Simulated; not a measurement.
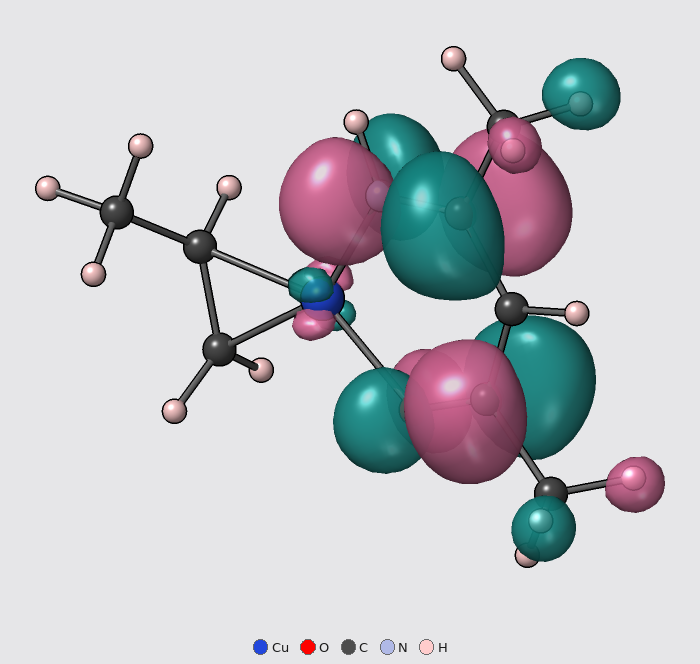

*C8H14CuNO. The LUMO at ±0.1 Å⁻³ᐟ² (teal and pink are the two phases), seen at a tilt.*

Geometry: PBE-D4/def2-SVP.

Theory: RKS PBE0-D4/def2-TZVP.

```
atom    x (Å)    y (Å)    z (Å)
  Cu  -0.2292  -1.0440  -0.3099
   O   1.5699  -0.4265  -0.7160
   C   1.9032   0.8098  -0.6186
   C   3.3547   1.1257  -0.9434
   C   1.0622   1.8773  -0.2373
   C  -0.3127   1.7929   0.1106
   C  -1.0168   3.0901   0.4575
   N  -1.0004   0.6564   0.1321
   H   3.4318   1.9249  -1.7084
   H   3.8909   1.4862  -0.0409
   H   3.8559   0.2135  -1.3150
   H   1.5158   2.8788  -0.2090
   H  -0.4449   3.6619   1.2158
   H  -2.0369   2.9108   0.8514
   H  -1.1010   3.7386  -0.4393
   H  -1.9802   0.7965   0.3994
   C  -0.2931  -3.0340  -0.5438
   C  -1.5434  -2.5532  -0.1149
   C  -2.0453  -2.6664   1.3032
   H   0.4058  -3.5025   0.1710
   H  -0.1037  -3.2439  -1.6094
   H  -2.3211  -2.3808  -0.8835
   H  -2.6250  -1.7726   1.6123
   H  -2.7232  -3.5424   1.4114
   H  -1.2136  -2.7973   2.0244
```

What is the character of this orbital?

Answer. By Hirshfeld shares it lies mainly on C6 (about 25 %), C3 (about 20 %), N8 (about 15 %), O2 (about 15 %) and C5 (about 5 %). Its energy is −0.45 eV.

The PBE0-D4/def2-TZVP single point behind this (25 atoms in its input) took 18 s of wall time on 4 threads of Arm Neoverse V2. The command was `dft run in.yaml --threads 4 --pin off --events-out ev --progress --plain --max-ram 6963MiB`. The host was shared, and the program was a development build.
